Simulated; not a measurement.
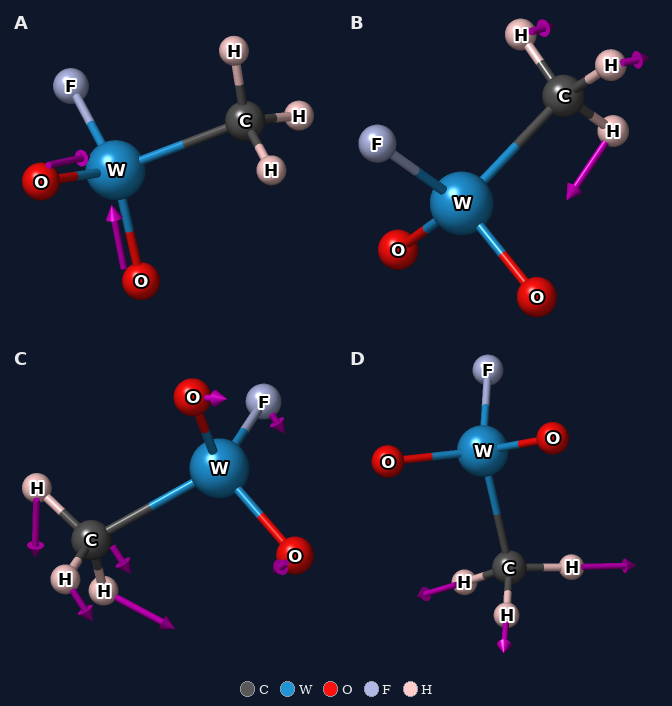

4 normal modes of one molecule or complex, as arrows. The species is neutral and a spin singlet. Harmonic vibrations computed with RKS PBE0-D4/def2-TZVP, core potentials on W at a stationary point of the same level.

Match the panels to the wavenumbers 200 cm⁻¹, 637 cm⁻¹, 1069 cm⁻¹, 3040 cm⁻¹.

A: 1069 cm⁻¹, in-phase stretching of 2 W–O bonds
B: 637 cm⁻¹, H–C–W bending
C: 200 cm⁻¹
D: 3040 cm⁻¹, in-phase stretching of 3 C–H bonds

Time and hardware: the PBE0-D4/def2-TZVP vibrational analysis behind this (8 atoms in its input) needed 67 s of wall time on 4 threads of Intel Xeon Platinum 8488C. The host was shared, and the program was a development build.
